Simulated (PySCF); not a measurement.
NMR shielding calculation, with input and output: C₄H₉NS₂Si₂

The run: NMR shielding calculation of C₄H₉NS₂Si₂, SMILES N[SiH2]S[SiH2]c1cccs1. Method and program: GIAO PBE0/pcSseg-1 NMR shielding, non-relativistic, IEF-PCM chloroform (PySCF 2.14.0).

The geometry comes from this level: GFN2-xTB. Figures and captions count atoms from 1; the log counts them from 0 in places.

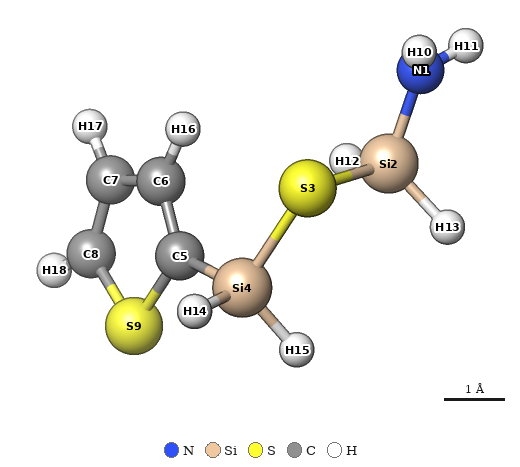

The structure as given in the input (ball-and-stick view, seen at a tilt; atoms are numbered from 1 in the order of the input).

### Input file
```
{"job": {"kind": "nmr", "xc": "PBE0", "basis": "pcSseg-1", "solvent": "chloroform", "pop": false}, "charge": 0, "multiplicity": 1}
N      3.559348     0.563002     0.955957
Si     2.356232     0.453013    -0.253629
S      1.669085    -1.580294    -0.020899
Si    -0.177243    -1.598269    -1.093421
C     -1.416830    -0.530374    -0.191424
C     -1.366137    -0.022646     1.074555
C     -2.505561     0.728162     1.430860
C     -3.420805     0.783429     0.429400
S     -2.905631    -0.080162    -0.963319
H      4.027949    -0.274722     1.261071
H      4.168902     1.361345     1.000818
H      1.289139     1.395016     0.060725
H      2.784996     0.589470    -1.646584
H     -0.566618    -3.001473    -1.093263
H      0.029934    -1.076136    -2.442327
H     -0.528234    -0.185956     1.729764
H     -2.636084     1.203417     2.386802
H     -4.371202     1.279495     0.418700
```

The first line tells a small driver script what to run in PySCF; the rest is the geometry in Å.

Hardware: 1 CPU thread, shared host.

Command:
```bash
OMP_NUM_THREADS=1 python <driver script> task.json out
```

### What the program printed
```
coarse grid: 17488 points
cycle   1  E = -1587.0622972867  dE =  1.276e+00  |g| = 5.332e-01  |ddm| = 4.220e+00
cycle   2  E = -1587.0164223631  dE =  4.587e-02  |g| = 6.909e-01  |ddm| = 1.200e+00
cycle   3  E = -1587.1295819903  dE = -1.132e-01  |g| = 6.898e-02  |ddm| = 7.341e-01
cycle   4  E = -1587.1305538178  dE = -9.718e-04  |g| = 3.570e-02  |ddm| = 1.116e-01
cycle   5  E = -1587.1308622599  dE = -3.084e-04  |g| = 8.600e-03  |ddm| = 4.071e-02
cycle   6  E = -1587.1308774961  dE = -1.524e-05  |g| = 3.287e-03  |ddm| = 9.988e-03
cycle   7  E = -1587.1308799710  dE = -2.475e-06  |g| = 6.009e-04  |ddm| = 3.900e-03
final grid: 151520 points
cycle   8  E = -1587.1842533293  dE = -2.342e-05  |g| = 1.021e-02  |ddm| = 3.556e-02
cycle   9  E = -1587.1842268887  dE =  2.644e-05  |g| = 1.436e-02  |ddm| = 2.396e-02
cycle  10  E = -1587.1842786318  dE = -5.174e-05  |g| = 9.334e-04  |ddm| = 1.471e-02
cycle  11  E = -1587.1842788361  dE = -2.043e-07  |g| = 3.251e-04  |ddm| = 1.314e-03
cycle  12  E = -1587.1842788618  dE = -2.565e-08  |g| = 8.759e-05  |ddm| = 3.561e-04
cycle  13  E = -1587.1842788634  dE = -1.591e-09  |g| = 3.352e-05  |ddm| = 1.094e-04
cycle  14  E = -1587.1842788636  dE = -2.697e-10  |g| = 1.228e-05  |ddm| = 4.215e-05
```

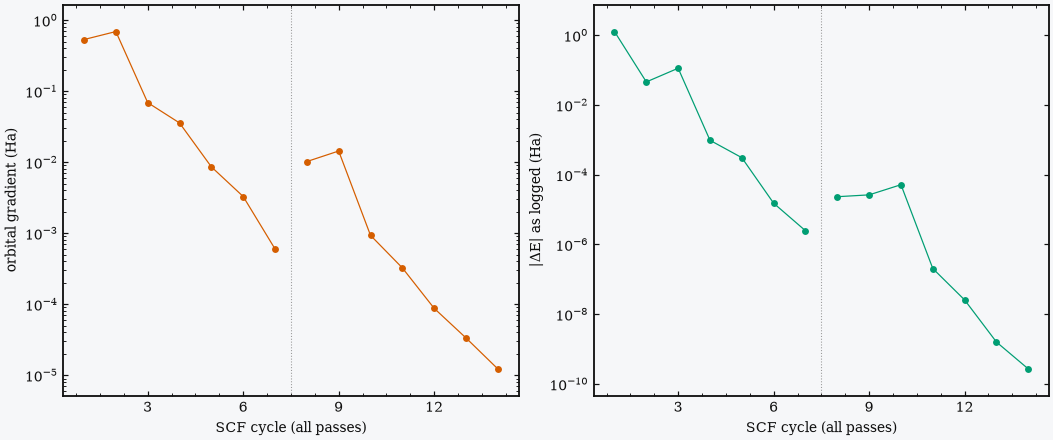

Convergence of the self-consistent field: orbital gradient and size of the energy change against the SCF cycle. The dotted line marks the change from a coarse to the final integration grid. The first 7 cycles use a coarse grid, the final grid takes over at cycle 8, and the field converges after 14 cycles in all.

```
converged SCF energy = -1587.1842788636

GIAO shielding tensors (ppm)
atom      isotropic    diamagn.    paramagn.     s11        s22        s33       span
  0 N      260.774     315.255     -54.481    215.738    257.464    309.120     93.383
  1 Si     371.132     879.756    -508.624    346.611    352.322    414.462     67.851
  2 S      805.593    1062.235    -256.641    735.698    807.959    873.123    137.424
  3 Si     393.575     880.665    -487.090    339.063    408.679    432.983     93.920
  4 C       48.919     263.273    -214.354    -24.982     26.390    145.348    170.330
  5 C       43.170     250.596    -207.426    -45.188     24.594    150.104    195.291
  6 C       54.416     253.929    -199.513    -28.420     38.665    153.005    181.425
  7 C       42.535     264.017    -221.482    -48.831     35.183    141.253    190.085
  8 S      251.497    1057.189    -805.692     91.253    268.422    394.817    303.564
  9 H       30.830      29.329       1.501     22.438     29.233     40.818     18.380
 10 H       31.154      27.599       3.555     22.935     25.586     44.939     22.004
 11 H       26.601      32.175      -5.573     21.953     27.053     30.797      8.844
 12 H       26.096      29.661      -3.565     21.821     24.623     31.846     10.025
 13 H       26.232      28.509      -2.276     21.201     25.315     32.181     10.980
 14 H       26.288      29.465      -3.177     20.949     26.077     31.840     10.891
 15 H       23.833      33.648      -9.815     19.349     23.710     28.441      9.093
 16 H       24.169      30.684      -6.514     20.749     25.061     26.697      5.948
 17 H       23.848      30.078      -6.230     20.822     23.617     27.104      6.283
```

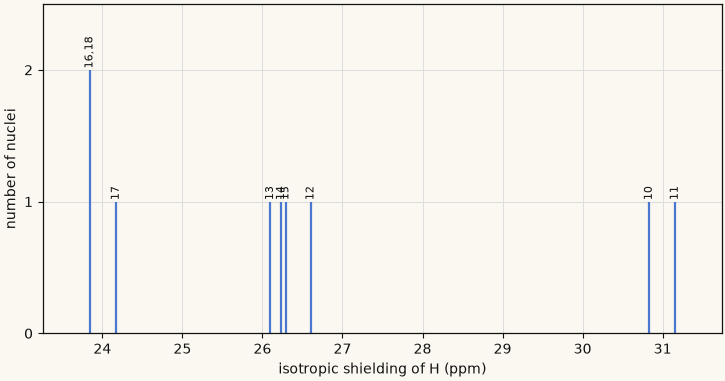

Isotropic shieldings of the hydrogen nuclei in this fixed geometry, labelled by atom number; shielding grows to the right, so chemical shift grows to the left. The least shielded is H16 (23.8 ppm), the most shielded H11 (31.2 ppm).

### Results in brief

| quantity | value |
| --- | --- |
| outcome | converged |
| total energy | −1587.184279 hartree |
| HOMO | −7.05 eV |
| LUMO | −0.88 eV |
| dipole moment | 2.32 D |
| isotropic shielding, N | 260.8 ppm |
| isotropic shielding, Si | 371.1 to 393.6 ppm |
| isotropic shielding, S | 251.5 to 805.6 ppm |
| isotropic shielding, C | 42.5 to 54.4 ppm |
| isotropic shielding, H | 23.8 to 31.2 ppm |
| wall time | 37 s |
| peak memory | 1.1 GiB |

Hardware: one thread of Arm Neoverse V2. The machine was shared with other jobs.
